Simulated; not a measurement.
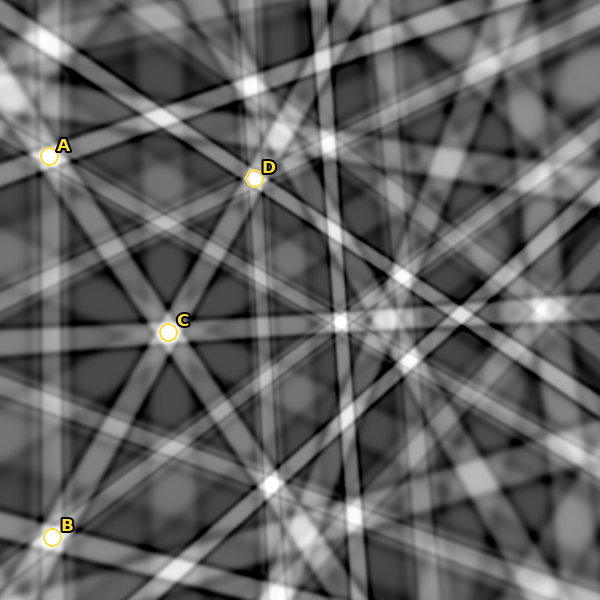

Simulated Kikuchi (electron backscatter) pattern at 15 kV: kinematic bands of width 2θ(Bragg) in gnomonic projection, seen from the camera side; the frame spans ±42° from its centre. Crystal: Pr, space group P6_3/mmc (No. 194), a = 3.631 Å, c = 11.616 Å (hexagonal axes). Structure: the end point of a relaxation at fixed volume with the program, DFT r2SCAN, scalar-relativistic, plane waves, PAW.

```
Pr
1.0
     3.63071    0.00000    0.00000
    -1.81536    3.14429    0.00000
     0.00000    0.00000   11.61611
Pr
4
Direct
  0.00000 0.00000 0.00000
  0.00000 0.00000 0.50000
  0.33333 0.66667 0.25000
  0.66667 0.33333 0.75000
```

Pole A is [121] and pole B is [-2-11].

Index the poles C and D.

Answer. C is [001], 28.4° from A and 28.4° from B. D is [211], 27.5° from A and 56.9° from B.

Which band joins A and C, and how wide is it?

Answer. It comes from the planes common to both zones. The strongest order is 2 -1 0 with d = 1.815 Å, so the band is 2θ = 3.1° wide (λ = 0.0994 Å).

The r2SCAN fixed-volume relaxation behind this (4 atoms in its input) took 2.8 min on 8 threads (processor not recorded). The program was a development build.
